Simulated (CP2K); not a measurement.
# Near-edge X-ray absorption of 2-formylpyrrole by TDDFT, part 2 of 2

Aim: the absorption lines of gas-phase 2-formylpyrrole (C K edge), atom by atom, and how they depend on functional, basis and the core-level correction.

CP2K 2026.2; core excitations of 2-formylpyrrole by linear-response TDDFT with core-valence separation.

So far. Step 2 (Geometry): The optimisation converged. Bond lengths (Å): O1–C2 1.238, C2–C3 1.446, C3–C4 1.401, C3–N7 1.383, C4–C5 1.411, C5–C6 1.395, C6–N7 1.364, C–H 1.084 to 1.115, N–H 1.015.

### 4. GW2X correction, C K edge

Level of this step: core excitations by linear-response TDDFT with core-valence separation, all-electron GAPW, PBEh(45%), GW2X correction of the core level (CP2K).

Changed: GW2X switched on. The orbitals of the earlier run with this functional and basis are copied in, so most of the SCF is skipped.

Input file run.inp:

```
&GLOBAL
  PROJECT mol
  RUN_TYPE ENERGY
  PRINT_LEVEL LOW
  PREFERRED_DIAG_LIBRARY SCALAPACK
&END GLOBAL
&FORCE_EVAL
  &DFT
    BASIS_SET_FILE_NAME EMSL_BASIS_SETS
    POTENTIAL_FILE_NAME POTENTIAL
    AUTO_BASIS RI_XAS MEDIUM
    CHARGE 0
    &MGRID
      CUTOFF 300
      REL_CUTOFF 50
      NGRIDS 5
    &END MGRID
    &QS
      METHOD GAPW
    &END QS
    &POISSON
      PERIODIC NONE
      PSOLVER WAVELET
    &END POISSON
    &SCF
      SCF_GUESS RESTART
      EPS_SCF 1.0E-07
      MAX_SCF 60
    &END SCF
    &XC
      &XC_FUNCTIONAL
        &HYB_GGA_XC_PBEH
          _BETA 0.45
        &END HYB_GGA_XC_PBEH
      &END XC_FUNCTIONAL
      &HF
        FRACTION 0.45
        &MEMORY
          MAX_MEMORY 4800
        &END MEMORY
      &END HF
    &END XC
    &XAS_TDP
      &DONOR_STATES
        DEFINE_EXCITED BY_INDEX
        ATOM_LIST 2 3 4 5 6
        STATE_TYPES 1s 1s 1s 1s 1s
        N_SEARCH 7
        LOCALIZE
      &END DONOR_STATES
      TAMM_DANCOFF T
      N_EXCITED 30
      GRID C 150 200
      &KERNEL
        RI_REGION 3
        &XC_FUNCTIONAL
          &HYB_GGA_XC_PBEH
            _BETA 0.45
          &END HYB_GGA_XC_PBEH
        &END XC_FUNCTIONAL
        &EXACT_EXCHANGE
          FRACTION 0.45
        &END EXACT_EXCHANGE
      &END KERNEL
      &GW2X
      &END GW2X
    &END XAS_TDP
    &LOCALIZE
    &END LOCALIZE
  &END DFT
  &SUBSYS
    &CELL
      ABC 14 14 14
      PERIODIC NONE
    &END CELL
    &TOPOLOGY
      &CENTER_COORDINATES
      &END CENTER_COORDINATES
    &END TOPOLOGY
    &COORD
      O    -2.795273   -0.429238    0.709755
      C    -1.990194    0.429071    0.324988
      C    -0.585673    0.189215    0.079633
      C     0.429816    1.052070   -0.352623
      C     1.624897    0.305275   -0.427420
      C     1.321125   -0.999715   -0.039535
      N    -0.008761   -1.054887    0.260352
      H    -2.315995    1.479401    0.138830
      H     0.296816    2.104420   -0.582001
      H     2.604123    0.662967   -0.726185
      H     1.955811   -1.875533    0.039212
      H    -0.536693   -1.863046    0.574993
    &END COORD
    &KIND O
      BASIS_SET aug-cc-pVDZ
      POTENTIAL ALL
    &END KIND
    &KIND C
      BASIS_SET aug-cc-pVDZ
      POTENTIAL ALL
    &END KIND
    &KIND N
      BASIS_SET aug-cc-pVDZ
      POTENTIAL ALL
    &END KIND
    &KIND H
      BASIS_SET aug-cc-pVDZ
      POTENTIAL ALL
    &END KIND
  &END SUBSYS
&END FORCE_EVAL
```

Launch:

```console
$ OMP_NUM_THREADS=2 cp2k.psmp -i run.inp -o run.out
```

Numbers of over 12 decimals in the logs are rounded to 6 here.

Log:

```text
 [... SCF ...]
 Total energy:                                              -323.197102
 [...]
  # Start of calculations for donor state of type 1s for atom   4 of kind C
    The following localized MO(s) have been associated with the donor state(s)
    based on the overlap with the components of a minimal STO basis:
                                             Spin   MO index     overlap(sum)
                                                1          6          0.97683
    The next best overlap for spin 1 is 0.00000 for MO with index    1
    Mulliken population analysis retricted to the associated MO(s) yields:
                                                  Spin  MO index     charge
                                                     1         6      0.975
    - GW2X correction for donor MO with spin  1 and MO index    6:
                             iteration                convergence (eV)
                                     1                       11.133328
                                     2                        2.213641
                                     3                        0.033024
                                     4                        0.000006
      Final GW2X shift for this donor MO (eV):   5.722820
    Calculations done:
    First singlet XAS excitation energy (eV):                286.919150
    Ionization potentials for XPS (GW2X):                    292.152286
  # Start of calculations for donor state of type 1s for atom   5 of kind C
    The following localized MO(s) have been associated with the donor state(s)
    based on the overlap with the components of a minimal STO basis:
                                             Spin   MO index     overlap(sum)
                                                1          7          0.98020
    The next best overlap for spin 1 is 0.00000 for MO with index    1
    Mulliken population analysis retricted to the associated MO(s) yields:
                                                  Spin  MO index     charge
                                                     1         7      0.979
    - GW2X correction for donor MO with spin  1 and MO index    7:
                             iteration                convergence (eV)
[...]
Final GW2X shift for this donor MO (eV):   5.775613
    Calculations done:
    First singlet XAS excitation energy (eV):                288.161488
    Ionization potentials for XPS (GW2X):                    291.936777
  # Computing the RI 3-center Exchange integrals for batch    2(/   3) of 1 atoms of kind: C
  # Start of calculations for donor state of type 1s for atom   6 of kind C
    The following localized MO(s) have been associated with the donor state(s)
    based on the overlap with the components of a minimal STO basis:
                                             Spin   MO index     overlap(sum)
[...]
The next best overlap for spin 1 is 0.00000 for MO with index    1
    Mulliken population analysis retricted to the associated MO(s) yields:
                                                  Spin  MO index     charge
[...]
- GW2X correction for donor MO with spin  1 and MO index    4:
                             iteration                convergence (eV)
[...]
Final GW2X shift for this donor MO (eV):   5.584189
    Calculations done:
    First singlet XAS excitation energy (eV):                287.690106
    Ionization potentials for XPS (GW2X):                    292.995762
  # Computing the RI 3-center Exchange integrals for batch    3(/   3) of 2 atoms of kind: C
  # Start of calculations for donor state of type 1s for atom   2 of kind C
    The following localized MO(s) have been associated with the donor state(s)
    based on the overlap with the components of a minimal STO basis:
                                             Spin   MO index     overlap(sum)
[...]
The next best overlap for spin 1 is 0.00000 for MO with index    1
    Mulliken population analysis retricted to the associated MO(s) yields:
                                                  Spin  MO index     charge
[...]
- GW2X correction for donor MO with spin  1 and MO index    3:
                             iteration                convergence (eV)
[...]
Final GW2X shift for this donor MO (eV):   6.481438
    Calculations done:
    First singlet XAS excitation energy (eV):                288.140276
    Ionization potentials for XPS (GW2X):                    294.987037
  # Start of calculations for donor state of type 1s for atom   3 of kind C
    The following localized MO(s) have been associated with the donor state(s)
    based on the overlap with the components of a minimal STO basis:
                                             Spin   MO index     overlap(sum)
                                                1          5          0.98636
    The next best overlap for spin 1 is 0.00000 for MO with index    1
    Mulliken population analysis retricted to the associated MO(s) yields:
                                                  Spin  MO index     charge
                                                     1         5      0.986
    - GW2X correction for donor MO with spin  1 and MO index    5:
                             iteration                convergence (eV)
[...]
3                        0.028691
                                     4                        0.000005
      Final GW2X shift for this donor MO (eV):   5.443780
    Calculations done:
    First singlet XAS excitation energy (eV):                287.595678
    Ionization potentials for XPS (GW2X):                    292.476585
  !===========================================================================!
  !     End of TDDFPT driven X-rays absorption spectroscopy calculations      !
  !===========================================================================!
 ENERGY| Total FORCE_EVAL ( QS ) energy [hartree]           -321.570978
```

Run time: 55 s. Hardware: 2 threads of Arm Neoverse V1, shared host; peak memory 2.6 GiB; 98 s of CPU time.

The closing ENERGY line (-321.571 Ha) differs from the SCF total energy (-323.197 Ha); it is printed after the GW2X step and isn't used here.

Against PBEh(45%) in aug-cc-pVDZ, the leading lines move by +6.48 eV (C2, to 288.14), +5.45 eV (C3, to 287.60), +5.72 eV (C4, to 286.92), +5.77 eV (C5, to 288.16) and +5.58 eV (C6, to 287.69).

```csv
atom,GW2X shift (eV),core ionisation energy (eV),leading line (eV),term value (eV)
C2,6.48,294.99,288.14,6.85
C3,5.44,292.48,287.60,4.88
C4,5.72,292.15,286.92,5.23
C5,5.78,291.94,288.16,3.78
C6,5.58,293.00,287.69,5.31
```

### 5. Another basis, C K edge

Changed: basis from aug-cc-pVDZ to pc-2.

Input file run.inp:

```
&GLOBAL
  PROJECT mol
  RUN_TYPE ENERGY
  PRINT_LEVEL LOW
  PREFERRED_DIAG_LIBRARY SCALAPACK
&END GLOBAL
&FORCE_EVAL
  &DFT
    BASIS_SET_FILE_NAME EMSL_BASIS_SETS
    POTENTIAL_FILE_NAME POTENTIAL
    AUTO_BASIS RI_XAS MEDIUM
    CHARGE 0
    &MGRID
      CUTOFF 300
      REL_CUTOFF 50
      NGRIDS 5
    &END MGRID
    &QS
      METHOD GAPW
    &END QS
    &POISSON
      PERIODIC NONE
      PSOLVER WAVELET
    &END POISSON
    &SCF
      SCF_GUESS ATOMIC
      EPS_SCF 1.0E-07
      MAX_SCF 60
    &END SCF
    &XC
      &XC_FUNCTIONAL
        &HYB_GGA_XC_PBEH
          _BETA 0.45
        &END HYB_GGA_XC_PBEH
      &END XC_FUNCTIONAL
      &HF
        FRACTION 0.45
        &MEMORY
          MAX_MEMORY 4800
        &END MEMORY
      &END HF
    &END XC
    &XAS_TDP
      &DONOR_STATES
        DEFINE_EXCITED BY_INDEX
        ATOM_LIST 2 3 4 5 6
        STATE_TYPES 1s 1s 1s 1s 1s
        N_SEARCH 7
        LOCALIZE
      &END DONOR_STATES
      TAMM_DANCOFF T
      N_EXCITED 30
      GRID C 150 200
      &KERNEL
        RI_REGION 3
        &XC_FUNCTIONAL
          &HYB_GGA_XC_PBEH
            _BETA 0.45
          &END HYB_GGA_XC_PBEH
        &END XC_FUNCTIONAL
        &EXACT_EXCHANGE
          FRACTION 0.45
        &END EXACT_EXCHANGE
      &END KERNEL
    &END XAS_TDP
    &LOCALIZE
    &END LOCALIZE
  &END DFT
  &SUBSYS
    &CELL
      ABC 14 14 14
      PERIODIC NONE
    &END CELL
    &TOPOLOGY
      &CENTER_COORDINATES
      &END CENTER_COORDINATES
    &END TOPOLOGY
    &COORD
      O    -2.795273   -0.429238    0.709755
      C    -1.990194    0.429071    0.324988
      C    -0.585673    0.189215    0.079633
      C     0.429816    1.052070   -0.352623
      C     1.624897    0.305275   -0.427420
      C     1.321125   -0.999715   -0.039535
      N    -0.008761   -1.054887    0.260352
      H    -2.315995    1.479401    0.138830
      H     0.296816    2.104420   -0.582001
      H     2.604123    0.662967   -0.726185
      H     1.955811   -1.875533    0.039212
      H    -0.536693   -1.863046    0.574993
    &END COORD
    &KIND O
      BASIS_SET pc-2
      POTENTIAL ALL
    &END KIND
    &KIND C
      BASIS_SET pc-2
      POTENTIAL ALL
    &END KIND
    &KIND N
      BASIS_SET pc-2
      POTENTIAL ALL
    &END KIND
    &KIND H
      BASIS_SET pc-2
      POTENTIAL ALL
    &END KIND
  &END SUBSYS
&END FORCE_EVAL
```

Log:

```text
 [... SCF ...]
 Total energy:                                              -323.271970
 [...]
  # Start of calculations for donor state of type 1s for atom   4 of kind C
    The following localized MO(s) have been associated with the donor state(s)
    based on the overlap with the components of a minimal STO basis:
                                             Spin   MO index     overlap(sum)
                                                1          6          0.99868
[...]
Mulliken population analysis retricted to the associated MO(s) yields:
                                                  Spin  MO index     charge
                                                     1         5      0.999
    Calculations done:
    First singlet XAS excitation energy (eV):                281.857431
  !===========================================================================!
  !     End of TDDFPT driven X-rays absorption spectroscopy calculations      !
  !===========================================================================!
 ENERGY| Total FORCE_EVAL ( QS ) energy [hartree]           -323.271970
```

Elapsed: 2.9 min, on 2 threads; peak memory 4 GiB; 5.4 min of CPU time.

Against PBEh(45%) in aug-cc-pVDZ, the leading lines move by -0.27 eV (C2, to 281.39), -0.29 eV (C3, to 281.86), -0.27 eV (C4, to 280.93), -0.30 eV (C5, to 282.09) and -0.28 eV (C6, to 281.83); the strength of C2's goes from 0.0620 to 0.0650. The next line of C2 over the strength cut lies 5.21 eV higher, against 4.92.

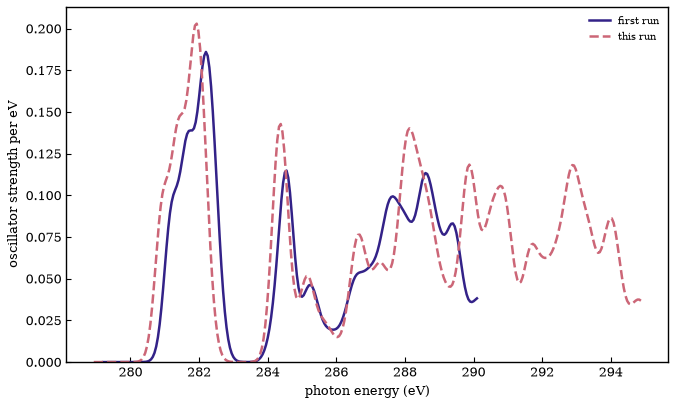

This run beside the first.

### 6. Full TDDFT, C K edge

Changed: the Tamm–Dancoff approximation dropped. The orbitals of the earlier run with this functional and basis are copied in, so most of the SCF is skipped.

Input file run.inp:

```
&GLOBAL
  PROJECT mol
  RUN_TYPE ENERGY
  PRINT_LEVEL LOW
  PREFERRED_DIAG_LIBRARY SCALAPACK
&END GLOBAL
&FORCE_EVAL
  &DFT
    BASIS_SET_FILE_NAME EMSL_BASIS_SETS
    POTENTIAL_FILE_NAME POTENTIAL
    AUTO_BASIS RI_XAS MEDIUM
    CHARGE 0
    &MGRID
      CUTOFF 300
      REL_CUTOFF 50
      NGRIDS 5
    &END MGRID
    &QS
      METHOD GAPW
    &END QS
    &POISSON
      PERIODIC NONE
      PSOLVER WAVELET
    &END POISSON
    &SCF
      SCF_GUESS RESTART
      EPS_SCF 1.0E-07
      MAX_SCF 60
    &END SCF
    &XC
      &XC_FUNCTIONAL
        &HYB_GGA_XC_PBEH
          _BETA 0.45
        &END HYB_GGA_XC_PBEH
      &END XC_FUNCTIONAL
      &HF
        FRACTION 0.45
        &MEMORY
          MAX_MEMORY 4800
        &END MEMORY
      &END HF
    &END XC
    &XAS_TDP
      &DONOR_STATES
        DEFINE_EXCITED BY_INDEX
        ATOM_LIST 2 3 4 5 6
        STATE_TYPES 1s 1s 1s 1s 1s
        N_SEARCH 7
        LOCALIZE
      &END DONOR_STATES
      TAMM_DANCOFF F
      N_EXCITED 30
      GRID C 150 200
      &KERNEL
        RI_REGION 3
        &XC_FUNCTIONAL
          &HYB_GGA_XC_PBEH
            _BETA 0.45
          &END HYB_GGA_XC_PBEH
        &END XC_FUNCTIONAL
        &EXACT_EXCHANGE
          FRACTION 0.45
        &END EXACT_EXCHANGE
      &END KERNEL
    &END XAS_TDP
    &LOCALIZE
    &END LOCALIZE
  &END DFT
  &SUBSYS
    &CELL
      ABC 14 14 14
      PERIODIC NONE
    &END CELL
    &TOPOLOGY
      &CENTER_COORDINATES
      &END CENTER_COORDINATES
    &END TOPOLOGY
    &COORD
      O    -2.795273   -0.429238    0.709755
      C    -1.990194    0.429071    0.324988
      C    -0.585673    0.189215    0.079633
      C     0.429816    1.052070   -0.352623
      C     1.624897    0.305275   -0.427420
      C     1.321125   -0.999715   -0.039535
      N    -0.008761   -1.054887    0.260352
      H    -2.315995    1.479401    0.138830
      H     0.296816    2.104420   -0.582001
      H     2.604123    0.662967   -0.726185
      H     1.955811   -1.875533    0.039212
      H    -0.536693   -1.863046    0.574993
    &END COORD
    &KIND O
      BASIS_SET aug-cc-pVDZ
      POTENTIAL ALL
    &END KIND
    &KIND C
      BASIS_SET aug-cc-pVDZ
      POTENTIAL ALL
    &END KIND
    &KIND N
      BASIS_SET aug-cc-pVDZ
      POTENTIAL ALL
    &END KIND
    &KIND H
      BASIS_SET aug-cc-pVDZ
      POTENTIAL ALL
    &END KIND
  &END SUBSYS
&END FORCE_EVAL
```

Log:

```text
 [... SCF ...]
 Total energy:                                              -323.197102
 [...]
  # Start of calculations for donor state of type 1s for atom   4 of kind C
    The following localized MO(s) have been associated with the donor state(s)
    based on the overlap with the components of a minimal STO basis:
                                             Spin   MO index     overlap(sum)
                                                1          6          0.97683
[...]
Mulliken population analysis retricted to the associated MO(s) yields:
                                                  Spin  MO index     charge
                                                     1         5      0.986
    Calculations done:
    First singlet XAS excitation energy (eV):                282.151609
  !===========================================================================!
  !     End of TDDFPT driven X-rays absorption spectroscopy calculations      !
  !===========================================================================!
 ENERGY| Total FORCE_EVAL ( QS ) energy [hartree]           -323.197102
```

Wall time 52 s (2 threads); peak memory 2.5 GiB.

Against PBEh(45%) in aug-cc-pVDZ, the leading lines move by 0.00 eV (C2, to 281.66), 0.00 eV (C3, to 282.15), 0.00 eV (C4, to 281.20), -0.01 eV (C5, to 282.38) and 0.00 eV (C6, to 282.11).

### 7. The C K edge level by level

| level | exact exchange (%) | C2 (eV) | C3 (eV) | C4 (eV) | C5 (eV) | C6 (eV) |
| --- | --- | --- | --- | --- | --- | --- |
| PBEh(45%) | 45 | 281.66 | 282.15 | 281.20 | 282.39 | 282.11 |
| PBEh(45%) + GW2X | 45 | 288.14 | 287.60 | 286.92 | 288.16 | 287.69 |

Leading lines.

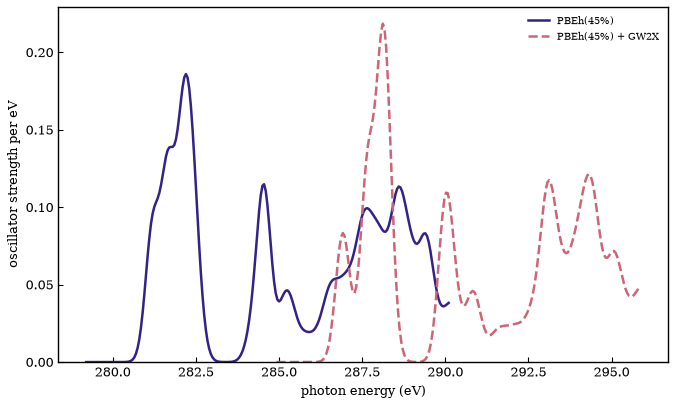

The spectrum at each level.

### 8. Results

```
C 1s ionisation energy, PBEh(45%) + GW2X  : C2 294.99, C3 292.48, C4 292.15, C5 291.94 and C6 293.00 eV
C K edge, leading lines, PBEh(45%) + GW2X : C2 288.14 eV, C3 287.60 eV, C4 286.92 eV, C5 288.16 eV and C6 287.69 eV
```

**Reading.** At PBEh(45%) + GW2X the leading lines run from C4 (bonded to 2 C and H) to C5 (bonded to 2 C and H) over 1.24 eV. Not shown: BHandHLYP at the C K edge, which gave a spurious low root or one that runs against the share of exact exchange. Lines are vertical, at one geometry, with no vibrational structure. GW2X ionisation energies and lines can be off by 1 to 2 eV either way, and a good line position may hide errors that cancel. These values hold no scalar relativity, about 0.1 eV for C 1s. Rydberg lines, and the discretised continuum above threshold, depend on the basis and the box.

[Banner, clock and machine lines of the logs are left out without a mark of their own.]

[Logs are printed without paths, hosts, clocks, repeated set-up lines and the standing remarks that a program may print on its own settings, such as how far it seeks lower states.]

[Hosts, paths, dates, database ids (printed as entryN), source tags and the programs' standing remarks are cut or masked in the printed files.]
